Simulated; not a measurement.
## PbO (model cell, started as zinc blende), mode at q = (0, -0.5, -0.5) of 140.6i cm⁻¹, pattern of space group no. 4: energy from the parent against largest atomic shift, fitted and tested on a withheld row

System: PbO (model cell, started as zinc blende), mode at q = (0, -0.5, -0.5) of 140.6i cm⁻¹, pattern of space group no. 4, 2 Pb and 2 O in the cell. Cell as run: a = 3.940, b = 3.940, c = 5.572 Å, angles 90.0, 90.0, 90.0°, 4 atoms. From the study “PbO (model cell, started as zinc blende): a soft mode frozen in”.

Method: DFT PBEsol, scalar-relativistic, plane waves, PAW. Settings shared by all rows: cutoff 420 eV. Each path keeps the symmetry of its pattern, so a lower phase may lie along a pattern not tried. Spin-orbit coupling is left out, which can matter for the heavy elements here. The starting cell was built on a prototype and not taken from a measurement, so the phase need not exist.

Results; the value marked ? is withheld:

```tsv
largest atomic shift (Å)	energy from the parent (meV/atom)
0	0.00
0.04	-0.50
0.08	-1.93
0.14	-5.38
0.22	-10.73
0.32	-13.82
0.45	?
0.6	62.62
```

Q: Choose a law, fit it, and give the withheld energy from the parent (largest atomic shift = 0.45 Å).

**Law.** Measured from the parent, where it is zero, the energy is expanded in even powers of the amplitude, as for a mode whose two signs are alike. In symbols, E = c2 u² + c4 u⁴ + c6 u⁶, with energy from the parent in meV/atom.

**Fit.** Least squares on 6 rows gives c2 = -307.711, c4 = 1826.84 and c6 = -1358.09.

```tsv
largest atomic shift (Å)	computed	fit	computed − fit
0.04	-0.50	-0.488	-0.012
0.08	-1.93	-1.895	-0.035
0.14	-5.38	-5.340	-0.040
0.22	-10.73	-10.768	0.038
0.32	-13.82	-13.812	-0.008
0.6	62.62	62.619	0.001
```

The quadratic term is negative, so the parent is unstable along this mode; the fit's minimum lies at u = 0.307 Å, 13.9 meV/atom down.

**Prediction.** At largest atomic shift = 0.45 Å the law predicts 1.323 meV/atom. The computed value is 0.09 meV/atom, 1.233 below the prediction. The row lies between fitted rows, so this is an interpolation. The miss is 45 times the rms residual of the fit, 0.027.

So the prediction fails: the law follows the fitted rows but not this one.

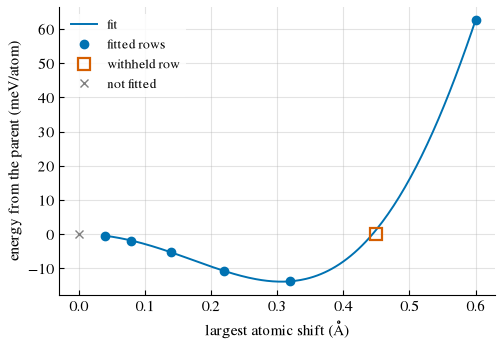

The rows, the fitted law and the withheld row.

Wall times in the study that this comes from, which may hold more runs than are used here (PBEsol, PbO, cutoff 420 eV), all on 4 threads of Intel Xeon 6975P-C (Granite Rapids), shared host:

| run | atoms | k-mesh | q-mesh | runs | wall time |
| --- | --- | --- | --- | --- | --- |
| SCF | 2 | 6×6×6 | – | 1 | 0.31 s |
| cell relaxation | 2 | 10×10×10 | – | 1 | 4.1 s |
| cell relaxation | 2 | 12×12×12 | – | 1 | 1.4 s |
| DFPT phonons | 2 | 12×12×12 | – | 1 | 19 s |
| DFPT phonons | 2 | 12×12×12 | 4×4×4 | 1 | 2 min |
| SCF | 4 | 8×8×6 | – | 24 | 1.6 to 3.8 s each |
| cell relaxation | 4 | 8×8×6 | – | 3 | 15 to 91 s each |
| cell relaxation | 4 | 6×6×6 | – | 1 | 14 s |
| DFPT phonons and Raman tensors | 4 | 6×6×6 | – | 1 | 4.3 min |
| DFPT phonons | 4 | 8×8×6 | – | 1 | 35 s |

[Logs are printed without paths, hosts, clocks, repeated set-up lines and the standing remarks that a program may print on its own settings, such as how far it seeks lower states.]

[Hosts, paths, dates, database ids (printed as entryN), source tags and the programs' standing remarks are cut or masked in the printed files.]
